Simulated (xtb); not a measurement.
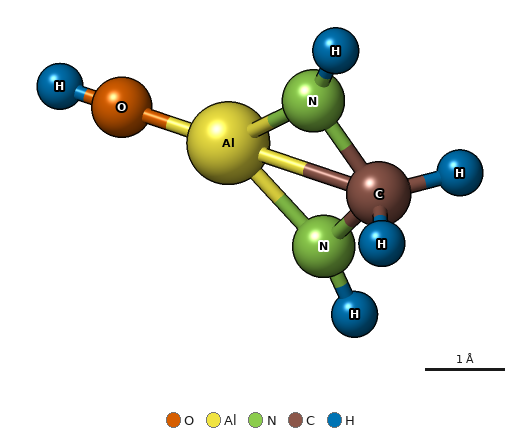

Fig. 1: The structure (ball-and-stick view, seen at a tilt). Sticks mark near contacts.

## Frequency calculation, with input and output: CH5AlN2O (part 1 of 2)

The run: frequency calculation of CH5AlN2O. Method and program: GFN2-xTB (xtb 6.7.1).

The geometry was optimised with GFN2-xTB.

Input file (start.xyz)
```
10

O      0.70366    -0.07166    -2.57032
Al     0.27261    -0.02832    -0.99836
N      0.84293    -0.56717     0.60795
C     -0.33507     0.03455     1.22439
N     -1.02748     0.58584     0.06393
H      0.95489    -0.09700    -3.48147
H      1.49517    -1.02365     1.22150
H     -0.95000    -0.71548     1.74896
H     -0.06116     0.82033     1.94785
H     -1.89556     1.06257     0.23557
```

File detailed.inp
```
$hess
   sccacc=0.005
$end
```

Machine: 1 thread of Intel Xeon @ 2.70GHz, 189 GiB of memory available, shared host.

Launched with:
```bash
xtb -I detailed.inp --hess --gfn 2 -- start.xyz > start.out
```

What the program printed
```
* xtb version 6.7.1
   ID    Z sym.   atoms
    1    8 O      1
    2   13 Al     2
    3    7 N      3, 5
    4    6 C      4
    5    1 H      6-10

           -------------------------------------------------
          |                Calculation Setup                |
           -------------------------------------------------

          program call               : xtb -I detailed.inp --hess --gfn 2 -- start.xyz
          coordinate file            : start.xyz
          omp threads                :                     1

           -------------------------------------------------
          |                 G F N 2 - x T B                 |
           -------------------------------------------------

      * Hamiltonian:
        H0-scaling (s, p, d)           1.850000    2.230000    2.230000
        zeta-weighting                 0.500000
      * Dispersion:
        s8                             2.700000
        a1                             0.520000
        a2                             5.000000
        s9                             5.000000
      * Repulsion:
        kExp                           1.500000    1.000000
        rExp                           1.000000
      * Coulomb:
        alpha                          2.000000
        third order                    shell-resolved
        anisotropic                    true
        a3                             3.000000
        a5                             4.000000
        cn-shift                       1.200000
        cn-exp                         4.000000
        max-rad                        5.000000

          ...................................................
          :                      SETUP                      :
          :.................................................:
          :  # basis functions                  31          :
          :  # atomic orbitals                  30          :
          :  # shells                           16          :
          :  # electrons                        28          :
          :  max. iterations                   250          :
          :  Hamiltonian                  GFN2-xTB          :
          :  restarted?                      false          :
          :  GBSA solvation                  false          :
          :  PC potential                    false          :
          :  electronic temp.          300.0000000     K    :
          :  accuracy                    1.0000000          :
          :  -> integral cutoff          0.2500000E+02      :
          :  -> integral neglect         0.1000000E-07      :
          :  -> SCF convergence          0.1000000E-05 Eh   :
          :  -> wf. convergence          0.1000000E-03 e    :
          :  Broyden damping             0.4000000          :
          :  net charge                          0          :
          :  unpaired electrons                  0          :
          ...................................................

 iter      E             dE          RMSdq      gap      omega  full diag
   1    -15.8563104 -0.158563E+02  0.112E+01    3.24       0.0  T
   2    -15.8800052 -0.236948E-01  0.527E+00    3.33       1.0  T
   3    -15.8646424  0.153628E-01  0.309E+00    2.24       1.0  T
   4    -15.8960479 -0.314055E-01  0.106E+00    2.64       1.0  T
   5    -15.8962125 -0.164557E-03  0.303E-01    2.75       1.0  T
   6    -15.8964401 -0.227634E-03  0.160E-01    2.69       1.0  T
   7    -15.8964651 -0.250058E-04  0.518E-02    2.70       1.0  T
   8    -15.8964735 -0.838686E-05  0.140E-02    2.72       2.3  T
   9    -15.8964735  0.182807E-07  0.531E-03    2.72       6.0  T
  10    -15.8964736 -0.782179E-07  0.308E-03    2.72      10.3  T
  11    -15.8964736 -0.227972E-07  0.403E-04    2.72      78.5  T
  12    -15.8964736  0.573710E-10  0.175E-04    2.72     181.1  T

   *** convergence criteria satisfied after 12 iterations ***

         #    Occupation            Energy/Eh            Energy/eV
      -------------------------------------------------------------
         1        2.0000           -0.6693197             -18.2131
       ...           ...                  ...                  ...
         8        2.0000           -0.4757638             -12.9462
         9        2.0000           -0.4640781             -12.6282
        10        2.0000           -0.4635778             -12.6146
        11        2.0000           -0.4371836             -11.8964
        12        2.0000           -0.4190916             -11.4041
        13        2.0000           -0.3601209              -9.7994
        14        2.0000           -0.3438696              -9.3572 (HOMO)
        15                         -0.2440105              -6.6399 (LUMO)
        16                         -0.0881311              -2.3982
        17                         -0.0496958              -1.3523
        18                         -0.0456579              -1.2424
        19                         -0.0332041              -0.9035
       ...                                ...                  ...
        30                          1.2570652              34.2065
      -------------------------------------------------------------
                  HL-Gap            0.0998591 Eh            2.7173 eV
             Fermi-level           -0.2939400 Eh           -7.9985 eV

 SCC (total)                   0 d,  0 h,  0 min,  0.006 sec
 SCC setup                      ...        0 min,  0.000 sec (  1.425%)
 Dispersion                     ...        0 min,  0.000 sec (  0.731%)
 classical contributions        ...        0 min,  0.000 sec (  0.261%)
 integral evaluation            ...        0 min,  0.001 sec ( 15.271%)
 iterations                     ...        0 min,  0.003 sec ( 51.947%)
 molecular gradient             ...        0 min,  0.002 sec ( 28.079%)
 printout                       ...        0 min,  0.000 sec (  2.148%)

         :::::::::::::::::::::::::::::::::::::::::::::::::::::
         ::                     SUMMARY                     ::
         :::::::::::::::::::::::::::::::::::::::::::::::::::::
         :: total energy             -15.736479435092 Eh    ::
         :: gradient norm              0.000058609529 Eh/a0 ::
         :: HOMO-LUMO gap              2.717303540268 eV    ::
         ::.................................................::
         :: SCC energy               -15.896470133186 Eh    ::
         :: -> isotropic ES            0.078338858163 Eh    ::
         :: -> anisotropic ES          0.007729348653 Eh    ::
         :: -> anisotropic XC          0.005869049037 Eh    ::
         :: -> dispersion             -0.004787547973 Eh    ::
         :: repulsion energy           0.159990698094 Eh    ::
         :: add. restraining           0.000000000000 Eh    ::
         :: total charge              -0.000000000000 e     ::
         :::::::::::::::::::::::::::::::::::::::::::::::::::::

           -------------------------------------------------
          |                Numerical Hessian                |
           -------------------------------------------------
step length          :   0.00500
SCC accuracy         :   0.00500
Hessian scale factor :   1.00000
frozen atoms in %    :   0.00000    0
RMS gradient         :   0.00006
estimated CPU  time      0.01 min

writing file <hessian>.

 projected vibrational frequencies (cm⁻¹)
eigval :       -0.00    -0.00    -0.00     0.00     0.00     0.00
eigval :      131.43   146.23   167.90   196.72   303.99   353.06
eigval :      366.00   475.04   714.37   765.03   957.30  1044.91
eigval :     1046.96  1047.06  1078.05  1143.42  1226.63  1317.79
eigval :     1523.59  2754.62  2821.95  3482.27  3489.75  3780.08
           -------------------------------------------------
          |                Property Printout                |
           -------------------------------------------------

    * Orbital Energies and Occupations

         #    Occupation            Energy/Eh            Energy/eV
      -------------------------------------------------------------
         1        2.0000           -0.6693201             -18.2131
         2        2.0000           -0.6251000             -17.0098
         3        2.0000           -0.5801140             -15.7857
         4        2.0000           -0.5728658             -15.5885
         5        2.0000           -0.5442790             -14.8106
         6        2.0000           -0.5302032             -14.4276
         7        2.0000           -0.5013399             -13.6422
         8        2.0000           -0.4757640             -12.9462
         9        2.0000           -0.4640787             -12.6282
        10        2.0000           -0.4635783             -12.6146
        11        2.0000           -0.4371844             -11.8964
        12        2.0000           -0.4190920             -11.4041
        13        2.0000           -0.3601212              -9.7994
        14        2.0000           -0.3438699              -9.3572 (HOMO)
        15                         -0.2440120              -6.6399 (LUMO)
        16                         -0.0881324              -2.3982
        17                         -0.0496967              -1.3523
        18                         -0.0456590              -1.2424
        19                         -0.0332052              -0.9036
        20                          0.0689478               1.8762
        21                          0.1093711               2.9761
        22                          0.1330268               3.6198
        23                          0.1524155               4.1474
        24                          0.1726842               4.6990
        25                          0.1902033               5.1757
       ...                                ...                  ...
        30                          1.2570640              34.2065
      -------------------------------------------------------------
                  HL-Gap            0.0998579 Eh            2.7173 eV
             Fermi-level           -0.2939409 Eh           -7.9985 eV

     #   Z          covCN         q      C6AA      α(0)
     1   8 O        1.542    -0.466    22.259     6.365
     2  13 Al       2.984     0.397    92.744    19.625
     3   7 N        2.570    -0.327    28.429     7.919
     4   6 C        4.341     0.093    18.965     6.185
     5   7 N        2.570    -0.327    28.428     7.918
     6   1 H        0.807     0.312     0.685     1.300
     7   1 H        0.860     0.153     1.381     1.841
     8   1 H        0.923     0.006     2.963     2.692
     9   1 H        0.923     0.006     2.962     2.692
    10   1 H        0.860     0.153     1.381     1.841

 Mol. C6AA /au·bohr⁶  :       1257.738275
 Mol. C8AA /au·bohr⁸  :      43348.586775
 Mol. α(0) /au        :         58.376636

Wiberg/Mayer (AO) data.
largest (>0.10) Wiberg bond orders for each atom
```
